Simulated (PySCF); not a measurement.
**A gas-phase reaction: C2H14Ge2SSi2 + H2 → C2H14Ge2Si2 + H2S**

Aim: the reaction energy of `[SiH3][CH2][Ge]([SH])([GeH3])[CH2][SiH3]` + `[H][H]` → `[SiH3][CH2][GeH]([GeH3])[CH2][SiH3]` + `S`.

Computed with PySCF 2.14.0; each step states its level. No surroundings beyond the atoms listed, unless a continuum is named. Atoms count from 0, parts from 1.

## 1. Starting point

Each species was relaxed by itself at GFN2-xTB.

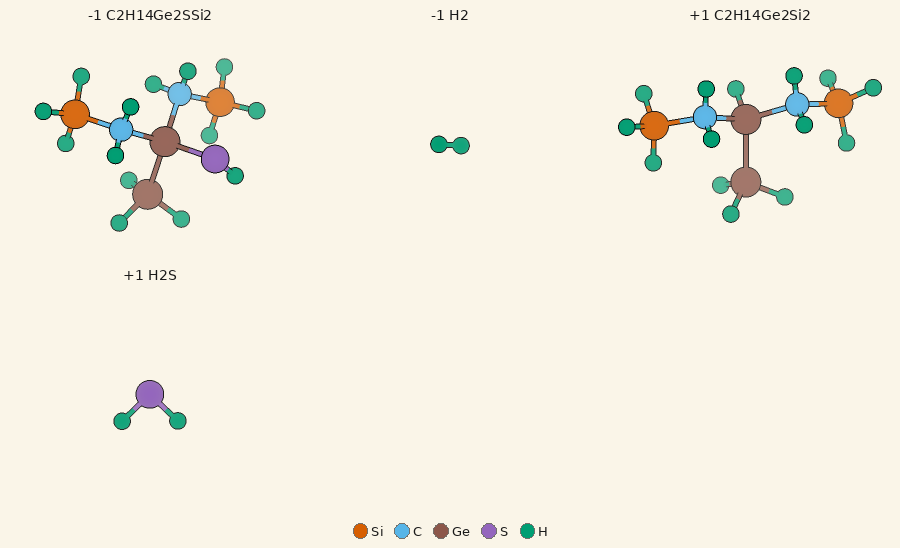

The species at one scale (silicon orange, carbon blue, germanium brown, sulfur purple, hydrogen teal).

## 2. Energies of the species: PBE0-D3(BJ)/def2-SVPD

Job settings and geometry (Å):

```
{"job": {"kind": "react", "xc": "PBE0", "basis": "def2-SVPD", "disp": "d3bj"}, "charge": 0, "multiplicity": 1}
-1 C2H14Ge2SSi2 charge 0 multiplicity 1
Si     2.847850    -0.878570     0.008240
C      1.846690     0.229710     1.175020
Ge    -0.021260     0.536580     0.536390
S     -0.967140     1.870100     2.080360
Ge    -0.035590     1.604840    -1.643700
C     -1.023550    -1.196720     0.470090
Si    -2.799870    -1.040620    -0.172690
H      2.752470    -0.344470    -1.357750
H      2.301750    -2.239710     0.034520
H      4.243510    -0.894660     0.450240
H      2.335210     1.199750     1.272360
H      1.808230    -0.205240     2.173550
H     -1.973110     2.241180     1.302470
H      1.151600     2.490130    -1.902060
H     -1.223800     2.492220    -1.908680
H     -0.029940     0.624790    -2.781980
H     -0.454800    -1.860900    -0.179490
H     -1.018910    -1.637810     1.466220
H     -3.609680    -0.280920     0.785860
H     -3.358660    -2.382560    -0.349270
H     -2.770990    -0.327120    -1.459710

-1 H2 charge 0 multiplicity 1
H      0.388120     0.007240     0.011100
H     -0.388120    -0.007240    -0.011100

+1 C2H14Ge2Si2 charge 0 multiplicity 1
Si    -3.300040    -0.021210     0.083330
C     -1.701710    -1.038810     0.151680
Ge    -0.059330    -0.020240    -0.313960
Ge     0.322850     1.878240     1.089610
C      1.525350    -1.218250    -0.285560
Si     3.105250    -0.368600    -0.897860
H     -3.279290     0.996560     1.139150
H     -3.423930     0.620980    -1.228440
H     -4.432540    -0.928370     0.298980
H     -1.578790    -1.456200     1.151860
H     -1.776420    -1.884640    -0.532160
H     -0.234320     0.472890    -1.748170
H      1.286420     1.607160     2.214450
H      0.915390     3.071310     0.394740
H     -0.886230     2.431400     1.789900
H      1.319340    -2.101530    -0.889450
H      1.672220    -1.566430     0.737730
H      2.959070    -0.038630    -2.318300
H      3.335630     0.855430    -0.120400
H      4.231090    -1.291060    -0.717140

+1 H2S charge 0 multiplicity 1
S      0.000690     0.612230     0.013230
H     -0.957720    -0.305010    -0.009750
H      0.957030    -0.307230    -0.003470
```

With the program's defaults for keys left out, this is: PBE0-D3(BJ)/def2-SVPD reaction energy of separated species, gas phase.

The run is started by

```sh
$ OMP_NUM_THREADS=1 python cluster_run.py task.json out
```

This one command runs all jobs of the session in turn.

The program printed:

```text
species 1 (C2H14Ge2SSi2)
coarse grid: 78944 points
cycle   1  E = -5213.8934554169  dE = -1.138e+00  |g| = 6.622e-01  |ddm| = 5.641e+00
cycle   2  E = -5213.8490321174  dE =  4.442e-02  |g| = 8.029e-01  |ddm| = 1.833e+00
cycle   3  E = -5213.9694520952  dE = -1.204e-01  |g| = 5.338e-02  |ddm| = 1.130e+00
cycle   4  E = -5213.9702905773  dE = -8.385e-04  |g| = 2.037e-02  |ddm| = 1.443e-01
cycle   5  E = -5213.9704057414  dE = -1.152e-04  |g| = 4.437e-03  |ddm| = 3.923e-02
cycle   6  E = -5213.9704103367  dE = -4.595e-06  |g| = 1.564e-03  |ddm| = 9.364e-03
final grid: 159304 points
cycle   7  E = -5213.9703824144  dE =  4.020e-07  |g| = 2.195e-03  |ddm| = 1.693e-02
cycle   8  E = -5213.9703808707  dE =  1.544e-06  |g| = 3.210e-03  |ddm| = 8.556e-03
cycle   9  E = -5213.9703838658  dE = -2.995e-06  |g| = 1.343e-04  |ddm| = 4.849e-03
cycle  10  E = -5213.9703838708  dE = -4.987e-09  |g| = 1.944e-05  |ddm| = 2.802e-04
cycle  11  E = -5213.9703838708  dE = -6.639e-11  |g| = 8.743e-06  |ddm| = 5.331e-05
converged SCF energy = -5213.9703838708

species 2 (H2)
coarse grid: 1240 points
cycle   1  E = -1.1625391271  dE = -2.311e-01  |g| = 1.877e-02  |ddm| = 5.914e-01
cycle   2  E = -1.1627012157  dE = -1.621e-04  |g| = 2.569e-03  |ddm| = 2.640e-02
cycle   3  E = -1.1627042418  dE = -3.026e-06  |g| = 4.433e-05  |ddm| = 3.049e-03
final grid: 10744 points
cycle   4  E = -1.1636524181  dE = -2.144e-06  |g| = 1.928e-04  |ddm| = 1.345e-03
cycle   5  E = -1.1636524398  dE = -2.175e-08  |g| = 3.061e-05  |ddm| = 3.476e-04
cycle   6  E = -1.1636524402  dE = -3.513e-10  |g| = 1.111e-06  |ddm| = 2.956e-05
converged SCF energy = -1.1636524402

species 3 (C2H14Ge2Si2)
coarse grid: 72624 points
cycle   1  E = -4815.9317530610  dE = -1.239e+00  |g| = 6.263e-01  |ddm| = 5.116e+00
cycle   2  E = -4815.8959388139  dE =  3.581e-02  |g| = 7.369e-01  |ddm| = 1.368e+00
cycle   3  E = -4815.9941652237  dE = -9.823e-02  |g| = 5.714e-02  |ddm| = 8.658e-01
cycle   4  E = -4815.9951513024  dE = -9.861e-04  |g| = 2.363e-02  |ddm| = 1.260e-01
cycle   5  E = -4815.9952782334  dE = -1.269e-04  |g| = 4.685e-03  |ddm| = 3.531e-02
cycle   6  E = -4815.9952831850  dE = -4.952e-06  |g| = 8.816e-04  |ddm| = 9.027e-03
final grid: 147552 points
cycle   7  E = -4815.9952846504  dE = -1.835e-07  |g| = 9.263e-04  |ddm| = 9.513e-03
cycle   8  E = -4815.9952845990  dE =  5.147e-08  |g| = 1.108e-03  |ddm| = 3.155e-03
cycle   9  E = -4815.9952848745  dE = -2.756e-07  |g| = 8.883e-05  |ddm| = 1.649e-03
cycle  10  E = -4815.9952848761  dE = -1.628e-09  |g| = 7.711e-06  |ddm| = 1.402e-04
cycle  11  E = -4815.9952848762  dE = -2.910e-11  |g| = 6.694e-06  |ddm| = 2.642e-05
converged SCF energy = -4815.9952848762

species 4 (H2S)
coarse grid: 2864 points
cycle   1  E = -399.0853570048  dE = -7.343e-02  |g| = 1.460e-01  |ddm| = 1.400e+00
cycle   2  E = -399.0872150326  dE = -1.858e-03  |g| = 1.406e-01  |ddm| = 3.967e-01
cycle   3  E = -399.0935741101  dE = -6.359e-03  |g| = 3.799e-03  |ddm| = 1.950e-01
cycle   4  E = -399.0935777436  dE = -3.634e-06  |g| = 7.375e-04  |ddm| = 5.437e-03
final grid: 22496 points
cycle   5  E = -399.1283335129  dE = -3.834e-06  |g| = 2.972e-03  |ddm| = 2.147e-02
cycle   6  E = -399.1283339116  dE = -3.987e-07  |g| = 2.684e-03  |ddm| = 8.084e-03
cycle   7  E = -399.1283360928  dE = -2.181e-06  |g| = 8.768e-05  |ddm| = 3.916e-03
cycle   8  E = -399.1283360956  dE = -2.732e-09  |g| = 1.470e-05  |ddm| = 1.063e-04
cycle   9  E = -399.1283360957  dE = -8.782e-11  |g| = 1.384e-06  |ddm| = 1.570e-05
converged SCF energy = -399.1283360957

Reaction energy = 9.200 kcal/mol
```

It took 2.6 min on 1 thread of Intel Xeon at 2.70GHz, shared host; peak memory 1.3 GiB.

Species by species (with the dispersion term, which the log's SCF energies lack):

```csv
ν,species,energy (Eh),HOMO (eV)
-1,[SiH3][CH2][Ge]([SH])([GeH3])[CH2][SiH3],-5213.99442,-7.12
-1,[H][H],-1.16372,-11.72
+1,[SiH3][CH2][GeH]([GeH3])[CH2][SiH3],-4816.01449,-8.04
+1,S,-399.12899,-7.58
```

## 3. Reaction energy: TPSS-D3(BJ)/def2-SVPD

The job, as its differences from that of step 2:

```diff
@@ -1,2 +1,2 @@
-{"job": {"kind": "react", "xc": "PBE0", "basis": "def2-SVPD", "disp": "d3bj"}, "charge": 0, "multiplicity": 1}
+{"job": {"kind": "react", "xc": "TPSS", "basis": "def2-SVPD", "disp": "d3bj"}, "charge": 0, "multiplicity": 1}
 -1 C2H14Ge2SSi2 charge 0 multiplicity 1
```

Method: TPSS-D3(BJ)/def2-SVPD reaction energy of separated species, gas phase.

The program printed:

```text
species 1 (C2H14Ge2SSi2)
coarse grid: 78944 points
cycle   1  E = -5214.8925144788  dE = -1.177e+00  |g| = 9.606e-01  |ddm| = 5.872e+00
cycle   2  E = -5214.6564884503  dE =  2.360e-01  |g| = 1.403e+00  |ddm| = 2.884e+00
cycle   3  E = -5215.0332562513  dE = -3.768e-01  |g| = 1.500e-01  |ddm| = 2.147e+00
cycle   4  E = -5215.0408401115  dE = -7.584e-03  |g| = 4.446e-02  |ddm| = 3.940e-01
cycle   5  E = -5215.0413444447  dE = -5.043e-04  |g| = 1.309e-02  |ddm| = 8.549e-02
cycle   6  E = -5215.0413844575  dE = -4.001e-05  |g| = 5.040e-03  |ddm| = 2.916e-02
cycle   7  E = -5215.0413929523  dE = -8.495e-06  |g| = 8.231e-04  |ddm| = 1.091e-02
final grid: 159304 points
cycle   8  E = -5215.0413437421  dE = -1.642e-07  |g| = 1.418e-03  |ddm| = 2.315e-02
cycle   9  E = -5215.0413422616  dE =  1.481e-06  |g| = 2.659e-03  |ddm| = 7.080e-03
cycle  10  E = -5215.0413443832  dE = -2.122e-06  |g| = 1.908e-04  |ddm| = 4.443e-03
cycle  11  E = -5215.0413443943  dE = -1.104e-08  |g| = 3.529e-05  |ddm| = 3.896e-04
cycle  12  E = -5215.0413443946  dE = -3.101e-10  |g| = 7.974e-06  |ddm| = 7.187e-05
converged SCF energy = -5215.0413443946

species 2 (H2)
coarse grid: 4944 points
cycle   1  E = -1.1748075278  dE = -2.117e-01  |g| = 3.690e-02  |ddm| = 6.137e-01
cycle   2  E = -1.1755434218  dE = -7.359e-04  |g| = 9.046e-03  |ddm| = 7.085e-02
cycle   3  E = -1.1755842890  dE = -4.087e-05  |g| = 1.989e-04  |ddm| = 1.216e-02
cycle   4  E = -1.1755843040  dE = -1.508e-08  |g| = 1.486e-06  |ddm| = 2.693e-04
final grid: 10744 points
cycle   5  E = -1.1755837997  dE = -2.150e-12  |g| = 2.260e-07  |ddm| = 3.732e-06
converged SCF energy = -1.1755837997

species 3 (C2H14Ge2Si2)
coarse grid: 72624 points
cycle   1  E = -4816.7737105500  dE = -1.278e+00  |g| = 9.315e-01  |ddm| = 5.332e+00
cycle   2  E = -4816.5691110935  dE =  2.046e-01  |g| = 1.326e+00  |ddm| = 2.390e+00
cycle   3  E = -4816.8994340137  dE = -3.303e-01  |g| = 1.574e-01  |ddm| = 1.822e+00
cycle   4  E = -4816.9076488407  dE = -8.215e-03  |g| = 4.945e-02  |ddm| = 3.531e-01
cycle   5  E = -4816.9081617730  dE = -5.129e-04  |g| = 1.400e-02  |ddm| = 7.981e-02
cycle   6  E = -4816.9082099289  dE = -4.816e-05  |g| = 3.066e-03  |ddm| = 2.715e-02
cycle   7  E = -4816.9082128102  dE = -2.881e-06  |g| = 6.365e-04  |ddm| = 6.781e-03
final grid: 147552 points
cycle   8  E = -4816.9082449464  dE = -2.153e-07  |g| = 1.037e-03  |ddm| = 1.344e-02
cycle   9  E = -4816.9082445161  dE =  4.304e-07  |g| = 1.751e-03  |ddm| = 4.621e-03
cycle  10  E = -4816.9082452295  dE = -7.135e-07  |g| = 1.204e-04  |ddm| = 2.655e-03
cycle  11  E = -4816.9082452337  dE = -4.151e-09  |g| = 3.797e-05  |ddm| = 2.309e-04
cycle  12  E = -4816.9082452341  dE = -4.184e-10  |g| = 8.278e-06  |ddm| = 6.947e-05
converged SCF energy = -4816.9082452341

species 4 (H2S)
coarse grid: 11264 points
cycle   1  E = -399.2873411895  dE = -5.556e-02  |g| = 1.489e-01  |ddm| = 1.447e+00
cycle   2  E = -399.2846982935  dE =  2.643e-03  |g| = 1.812e-01  |ddm| = 4.607e-01
cycle   3  E = -399.2954234933  dE = -1.073e-02  |g| = 1.025e-02  |ddm| = 2.521e-01
cycle   4  E = -399.2954478502  dE = -2.436e-05  |g| = 5.545e-03  |ddm| = 1.616e-02
cycle   5  E = -399.2954592899  dE = -1.144e-05  |g| = 1.370e-04  |ddm| = 5.724e-03
cycle   6  E = -399.2954592969  dE = -6.977e-09  |g| = 1.122e-05  |ddm| = 2.531e-04
final grid: 22496 points
cycle   7  E = -399.2954452539  dE = -2.223e-09  |g| = 2.043e-05  |ddm| = 2.935e-04
cycle   8  E = -399.2954452538  dE =  3.530e-11  |g| = 2.050e-05  |ddm| = 4.980e-05
converged SCF energy = -399.2954452538

Reaction energy = 11.917 kcal/mol
```

Run time: 4.1 min. Hardware: 1 thread of Intel Xeon at 2.70GHz, shared host; peak memory 0.66 GiB.

Reaction energy at this level: 11.92 kcal/mol.

(Part 1 of 2 ends here.)
